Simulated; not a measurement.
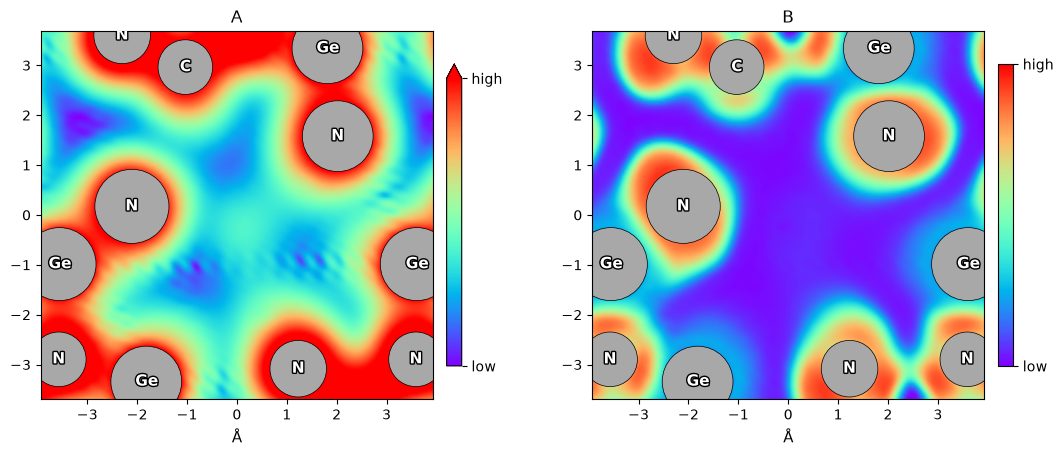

Ge₂CN₄: 2 fields on the (010) plane of the conventional cell, with unlabelled colour scales. Grey discs cover the atomic cores.

Space group Pm; a cell that goes back to a database of computed crystals (as listed there, or changed since), not necessarily the ambient phase; started from the beta-nitride host prototype, which need not be the ambient phase.

All numbers below come from DFT, r2SCAN, plane waves, PAW.

Which field does each panel show? The fields are: electron localisation function and valence pseudo-density.

Panel A: valence pseudo-density. Panel B: electron localisation function. From the grid: Ge–N (1.77 Å): ρ is about 1.1 e/Å³ halfway; the ELF peaks at about 0.85 in the valence shell of N, 0.6 Å from its nucleus, and is about 0.60 at the midpoint. C–N (1.42 Å): ρ at the midpoint is about 2.1 e/Å³; the ELF peaks at about 0.90 between the atoms; a shared electron pair.

Cost: the r2SCAN relaxation behind this (14 atoms in its input) took 75 s of wall time on one NVIDIA H100 GPU, with 2 threads of AMD EPYC 7R13 (Zen 3). The machine was shared, so the time is rough. The program was a development build.
